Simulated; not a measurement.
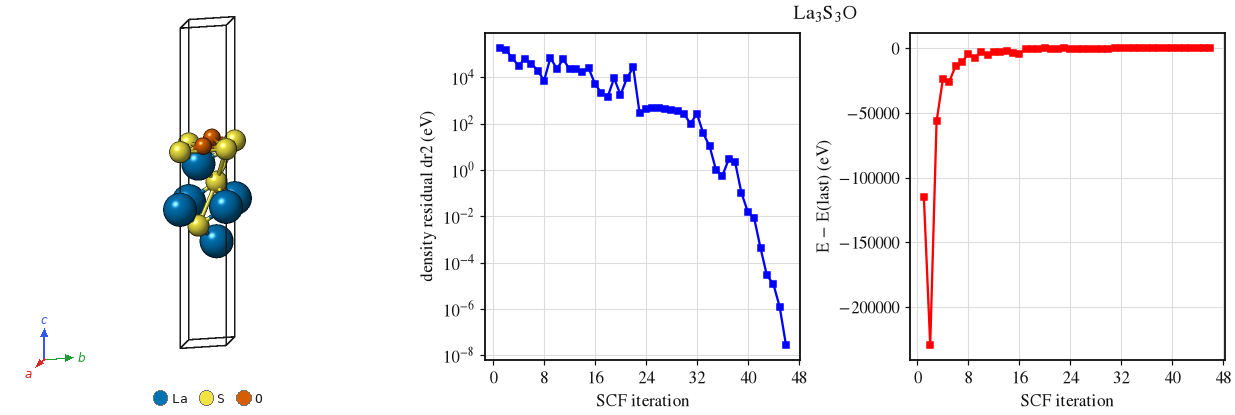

Beside the plot: the structure.

The plot shows the SCF iterations of a calculation: density residual dr2, Harris–Foulkes energy less its last value. The starting density is a sum of atomic densities corrected by a trained network.

La3S3O (slab, 7 atoms in the cell), run with an electronic-structure code.

```
crystal:
  lattice:
    - [2.17218086, 0.0, 0.0]
    - [-1.08609043, 1.88116381, 0.0]
    - [0.0, 0.0, 14.48830861]
  atoms:
    - { symbol: La, position: [0.3333333333, 0.6666666666, 0.3104575295] }
    - { symbol: S, position: [0.6666666667, 0.3333333333, 0.3716647516] }
    - { symbol: La, position: [0.0, 0.0, 0.4328719737] }
    - { symbol: S, position: [0.3333333333, 0.6666666666, 0.4964250137] }
    - { symbol: La, position: [0.6666666667, 0.3333333333, 0.5650268384] }
    - { symbol: S, position: [0.0, 0.0, 0.6129832132] }
    - { symbol: O, position: [0.0, 0.5, 0.6272548212] }
basis:
  ecutwfc: 420
kpoints:
  mp_grid: { grid: [9, 9, 1] }
hamiltonian:
  xc: pbesol
scf:
  occupations: { method: gaussian, width: 0.1 }
  max_iter: 80
output:
  forces: true
  eigenvalues: true
efield:
  axis: 3
  dipole_correction: true
  ramp_width: 0.04
```

Command:
```bash
dft run input.yaml --threads 2 --pin off --max-ram 5632MiB --backend cpu --events-out ev --progress --plain --runs-dir out
```

Question: Was self-consistency reached?

Answer: Converged, in 46 iterations. The residual falls unevenly and jumps up by a factor of two or more 8 times on the way down.

Question: Read the residual at the first and at the last step drawn.

Answer: It starts near 2 × 10⁵ and ends near 3 × 10⁻⁸ eV.

Question: Is anything amiss with this input?

Answer: The input holds a fault (a lattice far too small). The SCF closed all the same, which doesn't make the results meaningful for the real system.

The run behind this (7 atoms in its input) took 30 s of wall time on 2 threads of AMD EPYC 9R45 (Zen 5), with a peak memory of 0.45 GiB. The host was shared with other jobs. The program was a development build.
